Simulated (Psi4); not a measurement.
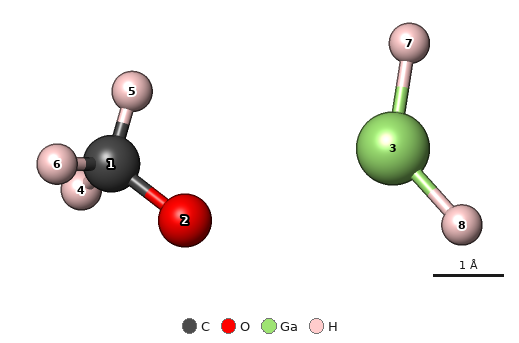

Fig. 1: The structure as given in the input (ball-and-stick view, seen at a tilt; atoms are numbered from 1 in the order of the input). Sticks mark near contacts. Bond lengths as drawn: C–H 1.10 Å, C–O 1.40 Å and Ga–H 1.55 to 1.56 Å.

CH5GaO: single-point calculation (part 1 of 2)

CH5GaO, computed with TPSSh/def2-SVP, UKS, dispersion D3(BJ) (Psi4 1.11).

Log:
```
Psi4 1.11 release

   => Loading Basis Set <=

    Name: DEF2-SVP
    Role: ORBITAL
    Keyword: BASIS

         ---------------------------------------------------------
                                   SCF
                              UHF Reference
                        1 Threads,   1525 MiB Core
         ---------------------------------------------------------

  ==> Geometry <==

    Molecular point group: c1
    Full point group: C1

    Geometry (in Bohr), charge = 0, multiplicity = 1:

       Center              X                  Y                   Z               Mass
    ------------   -----------------  -----------------  -----------------  -----------------
         C           -3.210760010146     4.436571201436    -1.886305923358    12.000000000000
         O           -3.378000770146     2.081783481436    -0.683684213358    15.994914619570
         GA           1.413044549854    -1.416683498564     0.560592716642    68.925573500000
         H           -4.313226230146     4.416540101436    -3.639404853358     1.007825032230
         H           -1.262452370146     4.972497531436    -2.365729443358     1.007825032230
         H           -3.992728680146     5.913581141436    -0.663275173358     1.007825032230
         H            4.041086669854    -0.341051388564    -0.264083763358     1.007825032230
         H            0.729908559854    -3.938900958564     1.903810046642     1.007825032230

  Running in c1 symmetry.

  Rotational constants: A =      1.10012  B =      0.05561  C =      0.05346 [cm^-1]
  Rotational constants: A =  32980.72414  B =   1667.03638  C =   1602.73731 [MHz]
  Nuclear repulsion =  134.477464688886670

  Charge       = 0
  Multiplicity = 1
  Electrons    = 50
  Nalpha       = 25
  Nbeta        = 25

  ==> Algorithm <==

  SCF Algorithm Type is DF.
  DIIS enabled.
  MOM disabled.
  Fractional occupation disabled.
  Guess Type is SAD.
  Energy threshold   = 1.00e-06
  Density threshold  = 1.00e-06
  Integral threshold = 1.00e-12

  ==> Primary Basis <==

  Basis Set: DEF2-SVP
    Blend: DEF2-SVP
    Number of shells: 39
    Number of basis functions: 85
    Number of Cartesian functions: 90
    Spherical Harmonics?: true
    Max angular momentum: 2

   => Loading Basis Set <=

    Name: (DEF2-SVP AUX)
    Role: JKFIT
    Keyword: DF_BASIS_SCF

  ==> Integral Setup <==

  DFHelper Memory: AOs need 0.028 GiB; user supplied 1.118 GiB.
  SCF_SUBTYPE=INCORE selected. In-core MEM_DF algorithm will be used.
  Using in-core AOs.

  ==> MemDFJK: Density-Fitted J/K Matrices <==

    J tasked:                   Yes
    K tasked:                   Yes
    wK tasked:                   No
    Memory [MiB]:              1144
    Algorithm:                 Core
    Schwarz Cutoff:           1E-12
    Mask sparsity (%):      10.3529
    Fitting Condition:        1E-10

   => Auxiliary Basis Set <=

  Basis Set: (DEF2-SVP AUX)
    Blend: DEF2-UNIVERSAL-JKFIT
    Number of shells: 140
    Number of basis functions: 508
    Number of Cartesian functions: 653
    Spherical Harmonics?: true
    Max angular momentum: 5

  Minimum eigenvalue in the overlap matrix is 1.2002404750E-02.
  Reciprocal condition number of the overlap matrix is 2.4885059584E-03.
    Using symmetric orthogonalization.

  ==> Pre-Iterations <==

  SCF Guess: Superposition of Atomic Densities via on-the-fly atomic UHF (no occupation information).

   -------------------------
    Irrep   Nso     Nmo
   -------------------------
     A         85      85
   -------------------------
    Total      85      85
   -------------------------

  ==> Iterations <==

                           Total Energy        Delta E     RMS |[F,P]|

   @DF-UHF iter SAD: -2033.10394499275253   -2.03310e+03   0.00000e+00
  Mixing beta HOMO/LUMO orbitals (25,26)
   @DF-UHF iter   1: -2037.10932752789108   -4.00538e+00   2.54949e-02 ADIIS/DIIS
   @DF-UHF iter   2: -2037.29708899823640   -1.87761e-01   2.49084e-02 ADIIS/DIIS
   @DF-UHF iter   3: -2037.80100365417684   -5.03915e-01   1.66407e-02 ADIIS/DIIS
   @DF-UHF iter   4: -2038.33834338621045   -5.37340e-01   2.19857e-03 ADIIS/DIIS
   @DF-UHF iter   5: -2038.35529831296208   -1.69549e-02   1.20895e-03 ADIIS/DIIS
   @DF-UHF iter   6: -2038.36361372471856   -8.31541e-03   2.85132e-04 ADIIS/DIIS
   @DF-UHF iter   7: -2038.36627014947749   -2.65642e-03   1.35253e-04 ADIIS/DIIS
   @DF-UHF iter   8: -2038.36684767499219   -5.77526e-04   6.65754e-05 DIIS
   @DF-UHF iter   9: -2038.36699817023782   -1.50495e-04   2.32476e-05 DIIS
   @DF-UHF iter  10: -2038.36701757234141   -1.94021e-05   1.71967e-05 DIIS
   @DF-UHF iter  11: -2038.36703043445345   -1.28621e-05   1.58161e-05 DIIS
   @DF-UHF iter  12: -2038.36706729685488   -3.68624e-05   1.34615e-05 DIIS
   @DF-UHF iter  13: -2038.36708905044793   -2.17536e-05   1.14641e-05 DIIS
   @DF-UHF iter  14: -2038.36708801287114    1.03758e-06   1.10562e-05 DIIS
   @DF-UHF iter  15: -2038.36709104980764   -3.03694e-06   7.85171e-06 DIIS
   @DF-UHF iter  16: -2038.36709534432498   -4.29452e-06   4.06679e-06 DIIS
   @DF-UHF iter  17: -2038.36709670395862   -1.35963e-06   2.06056e-06 DIIS
   @DF-UHF iter  18: -2038.36709679883484   -9.48762e-08   4.66739e-07 DIIS
  Energy and wave function converged.

    Negative totally symmetric eigenvalue detected: -0.138268
    Wavefunction unstable!
    Lowest UHF->UHF stability eigenvalues:
       A -0.138268

    Rotating orbitals by 0.5 * pi / 2 radians along unstable eigenvector.
    Running SCF again with the rotated orbitals.
   @DF-UHF iter  19: -2038.15048857385068   -2.03815e+03   5.40442e-03 ADIIS/DIIS
   @DF-UHF iter  20: -2038.38325709319952   -2.32769e-01   3.52352e-03 ADIIS/DIIS
   @DF-UHF iter  21: -2038.42910266564650   -4.58456e-02   7.30289e-04 ADIIS/DIIS
   @DF-UHF iter  22: -2038.43564123760348   -6.53857e-03   3.28365e-04 ADIIS/DIIS
   @DF-UHF iter  23: -2038.43649380714078   -8.52570e-04   1.86138e-04 ADIIS/DIIS
   @DF-UHF iter  24: -2038.43687817376667   -3.84367e-04   1.07860e-04 ADIIS/DIIS
   @DF-UHF iter  25: -2038.43713967801114   -2.61504e-04   6.15503e-05 DIIS
   @DF-UHF iter  26: -2038.43722142989168   -8.17519e-05   3.45982e-05 DIIS
   @DF-UHF iter  27: -2038.43725951261217   -3.80827e-05   1.17683e-05 DIIS
   @DF-UHF iter  28: -2038.43726289938832   -3.38678e-06   4.17014e-06 DIIS
   @DF-UHF iter  29: -2038.43726322105499   -3.21667e-07   1.33882e-06 DIIS
   @DF-UHF iter  30: -2038.43726324363206   -2.25771e-08   5.38499e-07 DIIS
    Wavefunction stable under totally symmetric rotations.
    Lowest totally symmetric eigenvalue: 0.004907
    Lowest UHF->UHF stability eigenvalues:
       A 0.004907

    Stability analysis over.

  ==> Post-Iterations <==

   @Spin Contamination Metric:   9.592869317E-01
   @S^2 Expected:                0.000000000E+00
   @S^2 Observed:                9.592869317E-01
   @S   Expected:                0.000000000E+00
   @S   Observed:                0.000000000E+00

    Orbital Energies [Eh]
    ---------------------

    Alpha Occupied:

       1A   -378.780923     2A    -48.151499     3A    -42.491992
       4A    -42.491162     5A    -42.488744     6A    -20.563860
       7A    -11.287777     8A     -6.391977     9A     -4.488192
      10A     -4.485327    11A     -4.479768    12A     -1.236012
      13A     -1.198840    14A     -1.196175    15A     -1.192064
      16A     -1.189065    17A     -1.187782    18A     -0.883097
      19A     -0.626488    20A     -0.592150    21A     -0.584791
      22A     -0.574162    23A     -0.444595    24A     -0.439799
      25A     -0.265693

    Alpha Virtual:

      26A      0.032970    27A      0.121726    28A      0.155450
      29A      0.164026    30A      0.205071    31A      0.229308
      32A      0.261173    33A      0.292218    34A      0.333743
      35A      0.402141    36A      0.429919    37A      0.432471
      38A      0.500594    39A      0.504574    40A      0.542616
      41A      0.602820    42A      0.632505    43A      0.635333
      44A      0.659529    45A      0.736071    46A      0.852716
      47A      0.879528    48A      0.885481    49A      0.925046
      50A      0.942725    51A      1.012601    52A      1.224324
      53A      1.271360    54A      1.359998    55A      1.505909
      56A      1.560052    57A      1.689023    58A      1.776424
      59A      1.789780    60A      1.803352    61A      1.893385
      62A      1.903582    63A      1.981950    64A      1.983130
      65A      2.049632    66A      2.062735    67A      2.144941
      68A      2.152038    69A      2.158784    70A      2.378043
      71A      2.381650    72A      2.440471    73A      2.532091
      74A      2.612664    75A      2.631712    76A      2.766908
      77A      2.778660    78A      2.995024    79A      3.021529
      80A      3.021548    81A      3.194524    82A      3.208663
      83A      3.412445    84A      3.442599    85A      3.768950

    Beta Occupied:

       1A   -378.779011     2A    -48.150567     3A    -42.492152
       4A    -42.489195     5A    -42.488601     6A    -20.603957
       7A    -11.284698     8A     -6.387788     9A     -4.486891
      10A     -4.480465    11A     -4.477868    12A     -1.363267
      13A     -1.196639    14A     -1.193922    15A     -1.192055
      16A     -1.188122    17A     -1.185580    18A     -0.909357
      19A     -0.688822    20A     -0.640770    21A     -0.612248
      22A     -0.542699    23A     -0.522297    24A     -0.472474
      25A     -0.419753

    Beta Virtual:

      26A      0.054196    27A      0.073986    28A      0.164461
      29A      0.176614    30A      0.219255    31A      0.240199
      32A      0.261544    33A      0.276976    34A      0.325118
      35A      0.423408    36A      0.446909    37A      0.496191
      38A      0.509622    39A      0.547919    40A      0.559069
      41A      0.611732    42A      0.632302    43A      0.638064
      44A      0.664229    45A      0.730484    46A      0.852584
      47A      0.879950    48A      0.886697    49A      0.918752
      50A      0.956481    51A      1.024687    52A      1.196147
      53A      1.208113    54A      1.311518    55A      1.497845
      56A      1.501545    57A      1.659447    58A      1.785353
      59A      1.786174    60A      1.820036    61A      1.905340
      62A      1.912559    63A      1.974666    64A      1.979549
      65A      2.048525    66A      2.064380    67A      2.144868
      68A      2.151951    69A      2.156832    70A      2.386249
      71A      2.392958    72A      2.452396    73A      2.526262
      74A      2.605372    75A      2.614343    76A      2.776321
      77A      2.787345    78A      2.919429    79A      2.923055
      80A      2.993880    81A      3.156590    82A      3.194339
      83A      3.382661    84A      3.402451    85A      3.733956

    Final Occupation by Irrep:
              A
    DOCC [    25 ]
    SOCC [     0 ]
    NA   [    25 ]
    NB   [    25 ]

  @DF-UHF Final Energy: -2038.43726324363206

   => Energetics <=

    Nuclear Repulsion Energy =            134.4774646888866698
    One-Electron Energy =               -3109.8681513315159464
    Two-Electron Energy =                 936.9534233989970744
    Total Energy =                      -2038.4372632436320600

  UHF NO Occupations:
  HONO-2 :   23  A 1.9987006
  HONO-1 :   24  A 1.9982210
  HONO-0 :   25  A 1.2262959
  LUNO+0 :   26  A 0.7737041
  LUNO+1 :   27  A 0.0017790
  LUNO+2 :   28  A 0.0012994
  LUNO+3 :   29  A 0.0008779

Computation Completed

Properties will be evaluated at   0.000000,   0.000000,   0.000000 [a0]

Properties computed using the SCF density matrix

 Multipole Moments:

 ------------------------------------------------------------------------------------
     Multipole            Electronic (a.u.)      Nuclear  (a.u.)        Total (a.u.)
 ------------------------------------------------------------------------------------

 L = 1.  Multiply by 2.5417464519 to convert [e a0] to [Debye]
 Dipole X            :          7.3264586           -7.2815972            0.0448614
 Dipole Y            :         -9.7346266           10.3791730            0.6445464
 Dipole Z            :          4.1085469           -4.4376182           -0.3290713
 Magnitude           :                                                    0.7250797

 ------------------------------------------------------------------------------------

	total time  =          4 seconds =       0.07 minutes

   => Loading Basis Set <=

    Name: DEF2-SVP
    Role: ORBITAL
    Keyword: BASIS

   => TPSSH-D3(BJ): Empirical Dispersion <=

        s6 =       1.000000
        s8 =       2.238200
        a1 =       0.452900
        a2 =       4.655000

         ---------------------------------------------------------
                                   SCF
                              UKS Reference
                        1 Threads,   1525 MiB Core
         ---------------------------------------------------------

  ==> Geometry <==

    Molecular point group: c1
    Full point group: C1

    Geometry (in Bohr), charge = 0, multiplicity = 1:
```

Time and hardware: the Psi4 run behind this (8 atoms in its input) took 28 s on one thread of Intel Xeon Platinum 8259CL (Skylake/Cascade Lake). Command: `psi4 -n 1 calc.inp calc.out`. The host was shared with other jobs.
